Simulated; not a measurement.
# Molecular dynamics, with input and output: AlN (part 2 of 4)

The same run, continued: AlN (slab, 16 atoms in the cell); DFT PBE, scalar-relativistic, plane waves, PAW, no spin polarisation; cutoff 420 eV, 2×2×1 k-mesh, Fermi–Dirac smearing of 0.02 eV. The structure derives from an entry of the Crystallography Open Database. The input holds or restrains some coordinates. It belongs to a series of runs on one base structure; here: dynamics from the start.

Geometry of the input (Å; fractional positions):
```
6.2220  0.0000  0.0000
-3.1110  5.3884  0.0000
0.0000  0.0000  16.4055
Al 0.1667  0.3333  0.0610
Al 0.3333  0.1667  0.2176
N  0.1667  0.3333  0.1754
N  0.3333  0.1667  0.3333
Al 0.1667  0.8333  0.0610
Al 0.3333  0.6667  0.2176
N  0.1667  0.8333  0.1754
N  0.3333  0.6667  0.3333
Al 0.6667  0.3333  0.0610
Al 0.8333  0.1667  0.2176
N  0.6667  0.3333  0.1754
N  0.8333  0.1667  0.3333
Al 0.6667  0.8333  0.0610
Al 0.8333  0.6667  0.2176
N  0.6667  0.8333  0.1754
N  0.8333  0.6667  0.3333
```

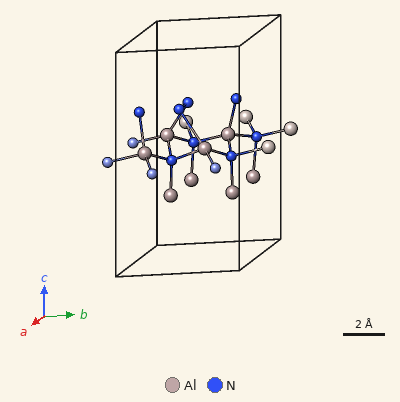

*The geometry at step 64 of the log (ball-and-stick view of the cell of the calculation, with the vacuum cut short, seen slightly off an axis; neighbours outside the cell are drawn fainter).*

**The program's output, continued**
```
md step    49: t =    49.00 fs  T =  1887.6 K  F+E_penalty+E_count = -7363.62060298 eV  E_kin = 2.927877 eV  conserved = -7360.86947734 eV  (6 SCF iters)
md step    50: t =    50.00 fs  T =  2096.5 K  F+E_penalty+E_count = -7363.95829980 eV  E_kin = 3.251850 eV  conserved = -7360.86942898 eV  (9 SCF iters)
md step    51: t =    51.00 fs  T =  2315.8 K  F+E_penalty+E_count = -7364.32238954 eV  E_kin = 3.592023 eV  conserved = -7360.86913826 eV  (8 SCF iters)
md step    52: t =    52.00 fs  T =  2545.6 K  F+E_penalty+E_count = -7364.71652818 eV  E_kin = 3.948567 eV  conserved = -7360.86876302 eV  (8 SCF iters)
md step    53: t =    53.00 fs  T =  2786.9 K  F+E_penalty+E_count = -7365.14590344 eV  E_kin = 4.322745 eV  conserved = -7360.86828013 eV  (9 SCF iters)
md step    54: t =    54.00 fs  T =  3041.0 K  F+E_penalty+E_count = -7365.61737605 eV  E_kin = 4.716891 eV  conserved = -7360.86759233 eV  (10 SCF iters)
md step    55: t =    55.00 fs  T =  3310.8 K  F+E_penalty+E_count = -7366.14063251 eV  E_kin = 5.135426 eV  conserved = -7360.86661271 eV  (10 SCF iters)
md step    56: t =    56.00 fs  T =  3601.2 K  F+E_penalty+E_count = -7366.72925366 eV  E_kin = 5.585821 eV  conserved = -7360.86531845 eV  (10 SCF iters)
md step    57: t =    57.00 fs  T =  3919.6 K  F+E_penalty+E_count = -7367.40175172 eV  E_kin = 6.079828 eV  conserved = -7360.86350689 eV  (13 SCF iters)
md step    58: t =    58.00 fs  T =  4273.4 K  F+E_penalty+E_count = -7368.18008206 eV  E_kin = 6.628593 eV  conserved = -7360.86424874 eV  (34 SCF iters)
md step    59: t =    59.00 fs  T =  4642.8 K  F+E_penalty+E_count = -7369.04694902 eV  E_kin = 7.201527 eV  conserved = -7360.87357815 eV  (15 SCF iters)
md step    60: t =    60.00 fs  T =  4953.9 K  F+E_penalty+E_count = -7369.89193920 eV  E_kin = 7.684153 eV  conserved = -7360.89305987 eV  (11 SCF iters)
md step    61: t =    61.00 fs  T =  5049.8 K  F+E_penalty+E_count = -7370.46486394 eV  E_kin = 7.832879 eV  conserved = -7360.92705031 eV  (11 SCF iters)
md step    62: t =    62.00 fs  T =  4735.9 K  F+E_penalty+E_count = -7370.39980019 eV  E_kin = 7.345982 eV  conserved = -7360.94520970 eV  (10 SCF iters)
md step    63: t =    63.00 fs  T =  4035.6 K  F+E_penalty+E_count = -7369.63262086 eV  E_kin = 6.259719 eV  conserved = -7360.89643140 eV  (8 SCF iters)
md step    64: t =    64.00 fs  T =  3461.7 K  F+E_penalty+E_count = -7368.97018850 eV  E_kin = 5.369528 eV  conserved = -7360.81790807 eV  (11 SCF iters)
md step    65: t =    65.00 fs  T =  3532.4 K  F+E_penalty+E_count = -7369.38671222 eV  E_kin = 5.479141 eV  conserved = -7360.85557622 eV  (11 SCF iters)
md step    66: t =    66.00 fs  T =  3977.2 K  F+E_penalty+E_count = -7370.41267879 eV  E_kin = 6.169160 eV  conserved = -7360.92106648 eV  (13 SCF iters)
md step    67: t =    67.00 fs  T =  4257.3 K  F+E_penalty+E_count = -7371.13202887 eV  E_kin = 6.603612 eV  conserved = -7360.92476516 eV  (15 SCF iters)
md step    68: t =    68.00 fs  T =  4258.9 K  F+E_penalty+E_count = -7371.39387111 eV  E_kin = 6.606118 eV  conserved = -7360.90394463 eV  (12 SCF iters)
md step    69: t =    69.00 fs  T =  4128.7 K  F+E_penalty+E_count = -7371.44472612 eV  E_kin = 6.404042 eV  conserved = -7360.88794442 eV  (12 SCF iters)
md step    70: t =    70.00 fs  T =  4001.8 K  F+E_penalty+E_count = -7371.49846380 eV  E_kin = 6.207286 eV  conserved = -7360.88192306 eV  (14 SCF iters)
md step    71: t =    71.00 fs  T =  3929.5 K  F+E_penalty+E_count = -7371.63827952 eV  E_kin = 6.095141 eV  conserved = -7360.88515973 eV  (11 SCF iters)
md step    72: t =    72.00 fs  T =  3878.3 K  F+E_penalty+E_count = -7371.82098922 eV  E_kin = 6.015734 eV  conserved = -7360.90125927 eV  (13 SCF iters)
md step    73: t =    73.00 fs  T =  3709.2 K  F+E_penalty+E_count = -7371.83836530 eV  E_kin = 5.753387 eV  conserved = -7360.93866770 eV  (13 SCF iters)
automatic band count: iteration 1 solves 39 bands in place of 48: the levels show a gap, and the empty bands left out lie too high to hold charge; the band table lists the bands solved (type scf.n_extra_bands for more)
preconditioner: auto → LDOS  [insulator: Δε(μ)=0.252 eV  Ē_g=8.460 eV  σ=0.020 eV  W_gap=0.50  n_scr=50 (ndim 8)  ℏωp=12.5 eV  f_vac=0.526  D(μ)=15.72/eV (n_scr^D=106)  ε∞_Penn≈3.2  β→1.0]
automatic band count: iteration 3 solves 48 bands in place of 39: the levels no longer show a gap clear of their residuals, so the SCF keeps every band
  greatest PAW one-centre occupation: 0.840 electrons in one spin orbital (limit 2), on the N atom at site 11 (counted from 0),
[...]
SCF iter   8: F=—  HF=-7372.300142 eV  |F-HF|=—  |Δ(HF+E_count)|=   8.78e-5  Δρ=3.05e-5  dr2=7.28e-6  ethr=1.84e-8  ⟨swp⟩=1.8  Hψ=195  notcnv=0
SCF iter   9: F=—  HF=-7372.300144 eV  |F-HF|=—  |Δ(HF+E_count)|=   1.77e-6  Δρ=2.11e-5  dr2=3.79e-6  ethr=1.14e-8  ⟨swp⟩=2.0  Hψ=278  notcnv=0
SCF iter  10: F=—  HF=-7372.300145 eV  |F-HF|=—  |Δ(HF+E_count)|=   1.39e-6  Δρ=1.13e-5  dr2=1.25e-6  ethr=5.93e-9  ⟨swp⟩=2.0  Hψ=310  notcnv=0
SCF iter  11: F=—  HF=-7372.300146 eV  |F-HF|=—  |Δ(HF+E_count)|=   5.95e-7  Δρ=6.04e-6  dr2=4.53e-7  ethr=1.96e-9  ⟨swp⟩=1.8  Hψ=220  notcnv=0
SCF iter  12: F=—  HF=-7372.300146 eV  |F-HF|=—  |Δ(HF+E_count)|=   2.24e-7  Δρ=3.84e-6  dr2=1.55e-7  ethr=7.07e-10  ⟨swp⟩=1.2  Hψ=193  notcnv=0
SCF iter  13: F=—  HF=-7372.300146 eV  |F-HF|=—  |Δ(HF+E_count)|=   1.34e-7  Δρ=3.55e-6  dr2=6.64e-8  ethr=2.43e-10  ⟨swp⟩=2.5  Hψ=292  notcnv=0
SCF iter  14: F=-7372.300146 eV  HF=-7372.300146 eV  |F-HF|=2.27e-8  |Δ(HF+E_count)|=   1.39e-8  Δρ=1.94e-6  dr2=1.27e-8  ethr=2.50e-11  ⟨swp⟩=3.5  Hψ=731  notcnv=0
SCF 201 converged in 14 iterations: F = -7372.300146 eV  dr2 = 1.27e-8
md step   200: t =   200.00 fs  T =   401.9 K  F+E_penalty+E_count = -7372.30014628 eV  E_kin = 0.623358 eV  conserved = -7360.92539243 eV  (14 SCF iters)
```

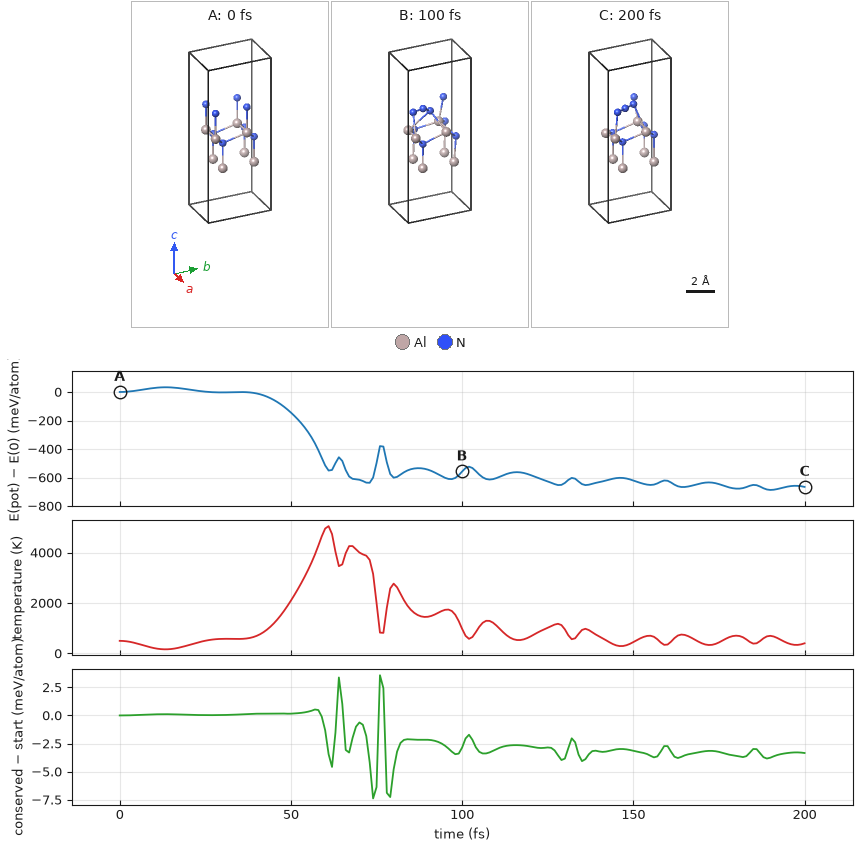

*Frames of the molecular dynamics (ball-and-stick, simulation cell, with the vacuum cut short, seen slightly off an axis) above the curves, on which the letters mark them.*

The trajectory kept here has 201 frames over 200 fs. The temperature starts at 500 K, ranges from 164 to 5050 K and averages 653 K over the second half. The potential energy ends 665.8 meV/atom below its first value. The conserved quantity stays within 11 meV/atom. With the common drift removed, the root-mean-square displacement is 0.71 Å, and N4 has moved furthest (2.10 Å).

```
NSCF: frozen V_eff on 4 k-points
the band table was solved once a step of the walk had ended and its energy, with any forces and stress, was formed, with the checks that follow a solve (1008 applications of the Hamiltonian). They found nothing against the state; the energy, forces and stress were not computed again (output.eigenvalues in the input reference)
SCF converged after 14 iterations
Free energy (F): -7372.300146 eV
Harris-Foulkes:  -7372.300146 eV  (|F-HF|=2.27e-8)
Internal energy: -7372.279858 eV  (E = F + TS)
E sigma→0 (E₀):  -7372.290002 eV
Entropy (-TS):   -0.020288 eV (-1.268 meV/atom)
Fermi energy:    -0.396727 eV
--- Per-component energies (eV) ---
  E_band       = -489.649780
  E_kinetic    = 1210.614336
  E_local      = -15248.878223  (includes V_loc(G=0)·N_el)
  E_nonlocal   = 449.013432
  E_hartree    = 7053.200436
  E_xc         = -787.447185
  E_vxc        = -827.113933  (∫ρ·V_xc dr)
  E_paw        = -4754.799912  (= ΣΔE_a)
  E_vpaw       = -179.686967  (= ΣTr[D̂ρ^β])
  E_aug_tail   = 0.000739  (compensation charges beyond the density's cutoff)
  E_ewald      = 4706.016520
  E_smearing   = -0.020288  (= −TS)
  E_closure    = 0.000000  (closes the sum)
  Σ components = -7372.300146   (vs F -7372.300146, Δ=0.00e0)
--- Forces (eV/Å), atoms counted from 1 ---
  atom   1  Al    -0.24919020     0.11707343    -0.09524622
  atom   2  Al     0.33469329    -0.58667271    -0.25896823
  atom   3  N     -0.19341501     0.57929203     0.27633709
  atom   4  N      3.50872114    -2.82097298    -0.93734128
  atom   5  Al    -0.08514191    -0.22133615     0.23369085
  atom   6  Al    -0.22265986    -0.85552077    -0.13754297
  atom   7  N     -0.78387497     0.26412724    -0.34478865
  atom   8  N      0.10539639     0.40136271     0.23018961
  atom   9  Al     0.11613731     0.04699121    -0.16290018
  atom  10  Al    -0.20517623     0.52448349    -0.61378888
  atom  11  N      0.36754259    -0.27151276     0.00870558
  atom  12  N     -4.59279496     3.19349772     0.02254469
  atom  13  Al    -0.04577363    -0.00002642     0.28300786
  atom  14  Al     1.37099034    -0.06409447     0.10118981
  atom  15  N     -0.29404735    -0.04972160     0.06653029
  atom  16  N      0.86860906    -0.25697974     1.32834022
  max |Σ_I F_I| component: 4.04e-5 eV/Å
--- Band table (eV) ---
  k-point 0: bands = ["-23.7856", "-19.7080", "-17.0105", "-15.7086", "-15.5797", "-15.4531", "-12.3568", "-10.0270", "-8.8454", "-8.5476", "-8.3512", "-7.8319", "-7.7375", "-7.6117", "-7.2142", "-5.5591", "-5.4079", "-5.2581", "-4.5614", "-4.3573", "-4.2756", "-4.1767", "-3.8386", "-3.3842", "-3.2776", "-3.2632", "-2.1932", "-2.0747", "-1.8855", "-1.3050", "-1.2282", "-1.0927", "-0.8784", "-0.3724", "-0.1581", "0.2801", "1.1238", "1.6856", "2.1880", "2.8361", "3.1302", "3.2062", "3.5424", "4.1695", "4.4929", "4.6872", "4.8351", "5.5422"]
  k-point 1: bands = ["-23.7842", "-19.7139", "-16.4712", "-16.3277", "-15.6450", "-15.5368", "-12.3445", "-9.9259", "-8.7658", "-8.3395", "-8.0188", "-7.2257", "-7.0885", "-7.0191", "-6.9127", "-5.8646", "-5.8439", "-5.5906", "-5.4473", "-5.3957", "-5.3275", "-4.0232", "-3.9107", "-3.6967", "-3.6531", "-3.6204", "-3.0932", "-2.3145", "-2.2490", "-1.1666", "-0.6280", "-0.3788", "0.8379", "1.0269", "1.2859", "1.4614", "1.5349", "1.6506", "1.9078", "2.1586", "2.2225", "3.1537", "3.9784", "4.0791", "4.5719", "4.6755", "4.7996", "4.8585"]
  k-point 2: bands = ["-23.7848", "-19.7097", "-16.4943", "-16.2927", "-15.7080", "-15.4876", "-12.3547", "-10.0005", "-8.7823", "-8.3211", "-7.9480", "-7.1232", "-7.0582", "-6.9600", "-6.9301", "-5.9475", "-5.7385", "-5.5583", "-5.5382", "-5.4416", "-5.4004", "-4.0642", "-3.8031", "-3.7000", "-3.6565", "-3.5906", "-3.1510", "-2.3018", "-2.2591", "-1.1610", "-0.6595", "-0.4618", "0.7238", "1.0299", "1.2877", "1.3876", "1.5627", "1.6112", "1.9906", "2.1127", "2.3860", "3.1774", "4.0255", "4.2110", "4.6282", "4.6493", "4.7762", "4.9908"]
  k-point 3: bands = ["-23.7839", "-19.7165", "-16.4591", "-16.3350", "-15.6060", "-15.5808", "-12.3226", "-9.9219", "-8.7852", "-8.4373", "-7.9864", "-7.2061", "-7.0185", "-6.9769", "-6.9100", "-5.9282", "-5.8559", "-5.6554", "-5.5000", "-5.4187", "-5.3125", "-4.0045", "-3.8845", "-3.6713", "-3.6371", "-3.4976", "-3.1904", "-2.2979", "-2.2583", "-1.1403", "-0.4982", "-0.3987", "0.8344", "1.0326", "1.3529", "1.4538", "1.4744", "1.7209", "1.8805", "2.0528", "2.1916", "3.2915", "3.6899", "4.0745", "4.5762", "4.7186", "4.7859", "4.8475"]
--- MD trajectory: 200 steps, t = 0.0 → 200.0 fs ---
  final state: T = 401.9 K   F+E_penalty+E_count = -7372.30014628 eV   E_kin = 0.623358 eV
  conserved energy: peak-to-peak 1.753e-1 eV (1.095e-2 eV/atom) over 200.0 fs
```

**Trajectory as extended XYZ (Å, eV, eV/Å), 29 of the 201 frames kept, from step=0 to step=200**
```
16
Lattice="6.2220 0.0000 0.0000 -3.1110 5.3884 0.0000 0.0000 0.0000 16.4055" Properties=species:S:1:pos:R:3:forces:R:3 step=0 time_fs=0.0 energy=-7361.64752 temperature=500.0
Al    0.0000    1.7961    1.0000    0.0000   0.0000   0.0188
Al    1.5555    0.8981    3.5701    0.0000   0.0000   0.0073
N     0.0000    1.7961    2.8780    0.0000   0.0000  -0.0003
N     1.5555    0.8981    5.4674    0.0000   0.0000  -0.0258
Al   -1.5555    4.4903    1.0000    0.0000   0.0000   0.0188
Al    0.0000    3.5923    3.5701    0.0000   0.0000   0.0073
N    -1.5555    4.4903    2.8780    0.0000   0.0000  -0.0003
N     0.0000    3.5923    5.4674    0.0000   0.0000  -0.0258
Al    3.1110    1.7961    1.0000    0.0000   0.0000   0.0188
Al    4.6665    0.8981    3.5701    0.0000   0.0000   0.0073
N     3.1110    1.7961    2.8780    0.0000   0.0000  -0.0003
N     4.6665    0.8981    5.4674    0.0000   0.0000  -0.0258
Al    1.5555    4.4903    1.0000    0.0000   0.0000   0.0188
Al    3.1110    3.5923    3.5701    0.0000   0.0000   0.0073
N     1.5555    4.4903    2.8780    0.0000   0.0000  -0.0003
N     3.1110    3.5923    5.4674    0.0000   0.0000  -0.0258
16
Lattice="6.2220 0.0000 0.0000 -3.1110 5.3884 0.0000 0.0000 0.0000 16.4055" Properties=species:S:1:pos:R:3:forces:R:3 step=7 time_fs=7.0 energy=-7361.36423 temperature=318.5
Al    0.0000    1.7961    1.0000   -0.0236  -0.0246  -0.7784
Al    1.5430    0.9040    3.5895    0.2342   0.8312   0.5587
N     0.0414    1.8261    2.8204   -0.8226  -0.4596   0.9995
N     1.5400    0.9229    5.5162   -0.0879   0.2689  -0.4812
Al   -1.5555    4.4903    1.0000   -0.0183   0.0291   0.1573
Al   -0.0070    3.5947    3.5341   -0.4127  -0.0385   0.7378
N    -1.5473    4.5776    2.9050   -0.2739  -1.3027  -0.6328
N    -0.0092    3.6238    5.4528   -0.0832   0.0535  -0.2196
Al    3.1110    1.7961    1.0000   -0.0100   0.0296  -0.2743
Al    4.6643    0.9230    3.5135    0.0684  -0.5455   0.9315
N     3.0939    1.8010    2.8558    0.4048   0.1239   0.3579
N     4.6637    0.8772    5.5037    0.0502  -0.0793  -1.1918
Al    1.5555    4.4903    1.0000    0.0282   0.0296  -0.1590
Al    3.1333    3.6062    3.5674   -0.3592  -0.0910  -0.2901
N     1.5034    4.4085    2.8628    1.2299   1.4280  -0.0115
N     3.1182    3.5600    5.4430    0.0758  -0.2526   0.2961
16
Lattice="6.2220 0.0000 0.0000 -3.1110 5.3884 0.0000 0.0000 0.0000 16.4055" Properties=species:S:1:pos:R:3:forces:R:3 step=14 time_fs=14.0 energy=-7361.12072 temperature=165.1
Al    0.0000    1.7961    1.0000   -0.0404  -0.0566  -1.2178
Al    1.5345    0.9237    3.6180    0.3946   1.0753   0.6213
N     0.0568    1.8415    2.7951   -1.0863  -0.6092   1.4626
N     1.5217    0.9566    5.5497   -0.0577   0.4453  -0.6553
Al   -1.5555    4.4903    1.0000   -0.0241   0.0674   0.1770
Al   -0.0208    3.5968    3.5102   -0.4511   0.0941   1.0222
N    -1.5477    4.6234    2.9120   -0.3222  -1.7528  -0.8395
N    -0.0213    3.6572    5.4313   -0.1420   0.0851  -0.2206
Al    3.1110    1.7961    1.0000   -0.0154   0.0488  -0.4242
Al    4.6633    0.9389    3.4722    0.0699  -0.8187   1.3454
N     3.0895    1.8098    2.8451    0.4824   0.1389   0.4851
N     4.6624    0.8536    5.5020    0.0186  -0.1069  -1.5373
Al    1.5555    4.4903    1.0000    0.0414   0.0661  -0.3111
Al    3.1495    3.6186    3.5599   -0.5850  -0.1560  -0.3280
N     1.4903    4.3721    2.8473    1.6230   1.9223   0.0228
N     3.1278    3.5193    5.4278    0.0943  -0.4433   0.3975
16
Lattice="6.2220 0.0000 0.0000 -3.1110 5.3884 0.0000 0.0000 0.0000 16.4055" Properties=species:S:1:pos:R:3:forces:R:3 step=21 time_fs=21.0 energy=-7361.41526 temperature=364.6
Al    0.0000    1.7961    1.0000    0.0033  -0.0541  -0.9090
Al    1.5327    0.9611    3.6568    0.4788   0.3545  -0.0609
N     0.0370    1.8374    2.8162   -0.7327  -0.3804   0.9372
N     1.5015    1.0060    5.5624    0.0495   0.5962  -0.4560
Al   -1.5555    4.4903    1.0000   -0.0092   0.0700   0.0345
Al   -0.0415    3.6008    3.5030    0.2479   0.4223   0.6156
N    -1.5583    4.6144    2.8927   -0.1268  -0.8257  -0.3186
N    -0.0380    3.6940    5.4025   -0.0816   0.1343  -0.0039
Al    3.1110    1.7961    1.0000   -0.0241   0.0612  -0.3585
Al    4.6634    0.9408    3.4536    0.0134  -0.8930   1.3313
N     3.1004    1.8229    2.8498    0.1704   0.0063   0.2980
N     4.6614    0.8262    5.4498   -0.1442  -0.1054  -1.1704
Al    1.5555    4.4903    1.0000    0.0192   0.0872  -0.5091
Al    3.1560    3.6284    3.5471   -0.6032  -0.2364  -0.0581
N     1.5283    4.3977    2.8336    0.6683   1.3910   0.4096
N     3.1406    3.4629    5.4251    0.0708  -0.6283   0.2182
```

The PBE dynamics run behind this (16 atoms in its input) took 17 min on one thread of Arm Neoverse V2, with a peak memory of 0.74 GiB. The command was `dft run input.yaml --threads 1 --pin off --max-ram 3072MiB --backend cpu --events-out ev --progress --plain --runs-dir out`. The host was shared with other jobs. The program was a development build.
